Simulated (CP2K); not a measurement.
# UB3LYP/6-31G(d) (spherical functions) run of AlH2O (SMILES [O][AlH2])

Aim: the vertical ionisation energy of AlH2O at UB3LYP/6-31G* (spherical functions), from 2 runs. 

The calculation is run with CP2K 2026.2.

5 further runs of the same task are left out: 3 that didn't finish, 2 set aside as unsound or not needed.

**1. The system as given**

AlH2O: 4 atoms, total charge 0, spin state doublet. As SMILES, `[O][AlH2]`. The coordinates come from a PBE0-D4/def2-TZVP relaxation.

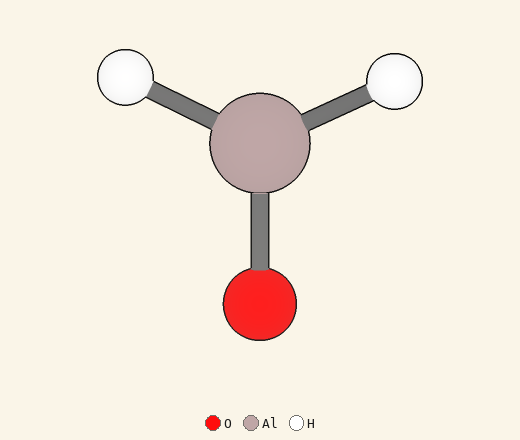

Viewed from a chosen angle; oxygen red, aluminium light grey, hydrogen white.

**2. A single-point energy at UB3LYP/6-31G(d) (spherical functions)**

mol.inp

```
&GLOBAL
  PROJECT mol
  RUN_TYPE ENERGY
  PRINT_LEVEL MEDIUM
&END GLOBAL

&FORCE_EVAL
  METHOD Quickstep
  &DFT
    BASIS_SET_FILE_NAME ./6_31gs.basis
    POTENTIAL_FILE_NAME POTENTIAL
    CHARGE 0
    MULTIPLICITY 2
    UKS T
    ! Quickstep
    &QS
      METHOD GAPW
      EPS_DEFAULT 1.0E-10
    &END QS
    ! plane-wave cutoff in Ry
    &MGRID
      CUTOFF 280
      REL_CUTOFF 50
      NGRIDS 4
    &END MGRID
    &POISSON
      PERIODIC NONE
      POISSON_SOLVER MULTIPOLE
    &END POISSON
    &SCF
      SCF_GUESS ATOMIC
      EPS_SCF 1.0E-06
      MAX_SCF 60
      ADDED_MOS 3
      &DIAGONALIZATION
        ALGORITHM STANDARD
      &END DIAGONALIZATION
      &MIXING
        METHOD DIRECT_P_MIXING
        ALPHA 0.4
      &END MIXING
    &END SCF
    ! functional
    &XC
      &XC_FUNCTIONAL
        &HYB_GGA_XC_B3LYP
        &END HYB_GGA_XC_B3LYP
      &END XC_FUNCTIONAL
      &HF
        FRACTION 0.2
        &SCREENING
          EPS_SCHWARZ 1.0E-10
          SCREEN_ON_INITIAL_P F
        &END SCREENING
        &INTERACTION_POTENTIAL
          POTENTIAL_TYPE COULOMB
        &END INTERACTION_POTENTIAL
        &MEMORY
          MAX_MEMORY 1050
        &END MEMORY
      &END HF
    &END XC
    &PRINT
      &MOMENTS
        PERIODIC F
        REFERENCE COM
        MAX_MOMENT 1
      &END MOMENTS
      &MO ON
        ENERGIES T
        OCCUPATION_NUMBERS T
        NDIGITS 6
        &EACH
          QS_SCF 0
        &END EACH
        ADD_LAST NUMERIC
      &END MO
      &LOWDIN ON
      &END LOWDIN
      &HIRSHFELD OFF
      &END HIRSHFELD
      &MO_MOLDEN ON
        NDIGITS 8
      &END MO_MOLDEN
    &END PRINT
  &END DFT
  ! structure
  &SUBSYS
    &CELL
      ABC [angstrom] 9.3 9 9.5
      PERIODIC NONE
    &END CELL
    &COORD
      O      4.721850     3.508450     5.988700
      Al     4.670550     4.394650     4.506900
      H      3.509650     4.003950     3.511300
      H      5.790350     5.491550     4.322000
    &END COORD
    &KIND O
      BASIS_SET 6-31Gs
      POTENTIAL ALL
      LEBEDEV_GRID 194
      RADIAL_GRID 100
    &END KIND
    &KIND Al
      BASIS_SET 6-31Gs
      POTENTIAL ALL
      LEBEDEV_GRID 194
      RADIAL_GRID 100
    &END KIND
    &KIND H
      BASIS_SET 6-31Gs
      POTENTIAL ALL
      LEBEDEV_GRID 194
      RADIAL_GRID 100
    &END KIND
  &END SUBSYS
&END FORCE_EVAL
```

Launch:

```bash
$ OMP_NUM_THREADS=1 cp2k.psmp mol.inp > mol.out
```

The log of the run (excerpt; [...] marks lines left out):

```text
CP2K| version string:                                       CP2K version 2026.2
[...]
 GLOBAL| Method name                                                        CP2K
[...]
 GLOBAL| Run type                                                         ENERGY
[...]
 DFT| Spin unrestricted (spin-polarized) Kohn-Sham calculation               UKS
 DFT| Multiplicity                                                             2
[...]
 DFT| Charge                                                                   0
[...]
 FUNCTIONAL| HYB_GGA_XC_B3LYP:
[...]
 QS| Method:                                                                GAPW
[...]
 QS| Density cutoff [a.u.]:                                                140.0
[...]
 QS| Relative density cutoff [a.u.]:                                        25.0
[...]
                             - Atoms:                                          4
[...]
                             - Spherical basis functions:                     36
[...]
 Number of electrons:                                                         12
[...]
     1 P_Mix/Diag. 0.40E+00    2.7     0.27646559      -318.6940690031 -3.19E+02
[...]
    25 DIIS/Diag.  0.24E-06    1.7     0.00000026      -318.8011580469  5.68E-13
  *** SCF run converged in    25 steps ***
[...]
  Overlap energy of the core charge distribution:               0.00000001871075
  Self energy of the core charge distribution:               -181.67333438957490
  Core Hamiltonian energy:                                   -138.55612489845942
  Hartree energy:                                              50.22267625295402
  Exchange-correlation energy:                                 -7.26583358109203
  Hartree-Fock Exchange energy:                                -5.41340510420627
[...]
  Ideal and single determinant S**2 :                    0.750000       0.754399
[...]
                     Mulliken Population Analysis
 #  Atom  Element  Kind  Atomic population (alpha,beta) Net charge  Spin moment
       1     O        1         4.676147     3.705292    -0.381440     0.970855
       2     Al       2         6.188981     6.266232     0.544787    -0.077251
       3     H        3         0.567358     0.514203    -0.081562     0.053155
       4     H        3         0.567513     0.514272    -0.081785     0.053241
 # Total charge and spin       12.000000    11.000000     0.000000     1.000000
[...]
  Dipole moment [Debye]
    X= -0.4908368E-01 Y=  0.8866057E+00 Z= -0.1481503E+01  Total=      1.7272322
 ENERGY| Total FORCE_EVAL ( QS ) energy [hartree]           -318.801158046901435
[...]
```

Run time: 45 s. Hardware: 1 thread of Arm Neoverse V2, shared host; peak memory 0.58 GiB.

**3. The singlet cation, same level**

molecule.xyz

```xyz
4

O      0.062600    -0.856300     1.401400
Al     0.011300     0.029900    -0.080400
H     -1.149600    -0.360800    -1.076000
H      1.131100     1.126800    -0.265300
```

gas.inp

```
&GLOBAL
  PROJECT_NAME gas
  RUN_TYPE ENERGY
  PRINT_LEVEL MEDIUM
&END

&FORCE_EVAL
  METHOD QS
  &DFT
    BASIS_SET_FILE_NAME ./6_31gs.basis
    POTENTIAL_FILE_NAME POTENTIAL
    CHARGE 1
    # Quickstep
    &QS
      METHOD GAPW
      EPS_DEFAULT 1.0E-10
    &END
    &MGRID
      CUTOFF 280
      REL_CUTOFF 50
      NGRIDS 4
    &END
    &POISSON
      PERIODIC NONE
      POISSON_SOLVER MULTIPOLE
    &END
    &SCF
      SCF_GUESS ATOMIC
      EPS_SCF 1.0E-07
      MAX_SCF 40
      &OT
        MINIMIZER DIIS
        PRECONDITIONER FULL_ALL
      &END
      &OUTER_SCF
        EPS_SCF 1.0E-07
        MAX_SCF 10
      &END
    &END
    # functional
    &XC
      &XC_FUNCTIONAL
        &HYB_GGA_XC_B3LYP
        &END
      &END
      # exact exchange
      &HF
        FRACTION 0.2
        &SCREENING
          EPS_SCHWARZ 1.0E-10
        &END
        &MEMORY
          MAX_MEMORY 1050
        &END
      &END
    &END
    # extra output
    &PRINT
      &MOMENTS
        PERIODIC F
        REFERENCE COM
        MAX_MOMENT 1
      &END
      &MO_CUBES
        NLUMO 3
        NHOMO -1
        WRITE_CUBE F
      &END
      &LOWDIN ON
      &END
      &HIRSHFELD OFF
      &END
    &END
  &END
  # atoms, cell and kinds
  &SUBSYS
    &CELL
      ABC 9.3 9 9.5
      PERIODIC NONE
    &END
    &TOPOLOGY
      COORD_FILE_NAME molecule.xyz
      COORD_FILE_FORMAT XYZ
      &CENTER_COORDINATES
      &END
    &END
    &KIND O
      BASIS_SET 6-31Gs
      POTENTIAL ALL
      LEBEDEV_GRID 194
      RADIAL_GRID 100
    &END
    &KIND Al
      BASIS_SET 6-31Gs
      POTENTIAL ALL
      LEBEDEV_GRID 194
      RADIAL_GRID 100
    &END
    &KIND H
      BASIS_SET 6-31Gs
      POTENTIAL ALL
      LEBEDEV_GRID 194
      RADIAL_GRID 100
    &END
  &END
&END
```

Launch:

```bash
$ OMP_NUM_THREADS=1 cp2k.psmp -i gas.inp > gas.out 2>&1
```

The log of the run (excerpt; [...] marks lines left out):

```text
CP2K| version string:                                       CP2K version 2026.2
[...]
 GLOBAL| Method name                                                        CP2K
[...]
 GLOBAL| Run type                                                         ENERGY
[...]
 DFT| Spin restricted Kohn-Sham (RKS) calculation                            RKS
 DFT| Multiplicity                                                             1
[...]
 DFT| Charge                                                                   1
[...]
 FUNCTIONAL| HYB_GGA_XC_B3LYP:
[...]
 QS| Method:                                                                GAPW
[...]
 QS| Density cutoff [a.u.]:                                                140.0
[...]
 QS| Relative density cutoff [a.u.]:                                        25.0
[...]
                             - Atoms:                                          4
[...]
                             - Spherical basis functions:                     36
[...]
 Number of electrons:                                                         22
[...]
     1 OT DIIS     0.15E+00    1.9     1.82254938      -258.1763235672 -2.58E+02
[...]
    17 OT DIIS     0.15E+00    0.9     0.00000004      -318.3517006938 -1.13E-11
  *** SCF run converged in    17 steps ***
[...]
  Overlap energy of the core charge distribution:               0.00000001871075
  Self energy of the core charge distribution:               -181.67333438957490
  Core Hamiltonian energy:                                   -139.00547125794765
  Hartree energy:                                              50.73857127102939
  Exchange-correlation energy:                                 -6.95637365800545
  Hartree-Fock Exchange energy:                                -5.31925938096699
[...]
                     Mulliken Population Analysis
 #  Atom  Element  Kind  Atomic population                           Net charge
       1     O        1          8.100007                             -0.100007
       2     Al       2         12.224802                              0.775198
       3     H        3          0.837353                              0.162647
       4     H        3          0.837838                              0.162162
 # Total charge                             22.000000                  1.000000
[...]
 HOMO - LUMO gap [eV] :    2.247259
 ENERGY| Total FORCE_EVAL ( QS ) energy [hartree]           -318.351700693791258
[...]
```

It took 58 s on 1 thread of Arm Neoverse V2, shared host; peak memory 0.48 GiB.

**4. Summary of results**

At UB3LYP/6-31G* (spherical functions):

| quantity | value |
| --- | --- |
| doublet AlH2O: total energy | -318.80116 Eh |
| doublet AlH2O: dipole moment | 1.73 D |
| doublet AlH2O: HOMO energy (highest over α and β) | -8.45 eV |
| doublet AlH2O: LUMO energy (lowest over α and β) | -4.49 eV |
| doublet AlH2O: ⟨S²⟩ | 0.754 |
| singlet cation: total energy | -318.35170 Eh |
| singlet cation: HOMO energy | -16.86 eV |
| singlet cation: LUMO energy | -14.61 eV |
| singlet cation: HOMO–LUMO gap | 2.25 eV |
| vertical ionisation energy (to the singlet cation) | 12.230 eV |

Removing an electron at fixed nuclei costs 12.23 eV (1180 kJ/mol). Only the singlet of the ionised species was computed; a triplet could lie lower.
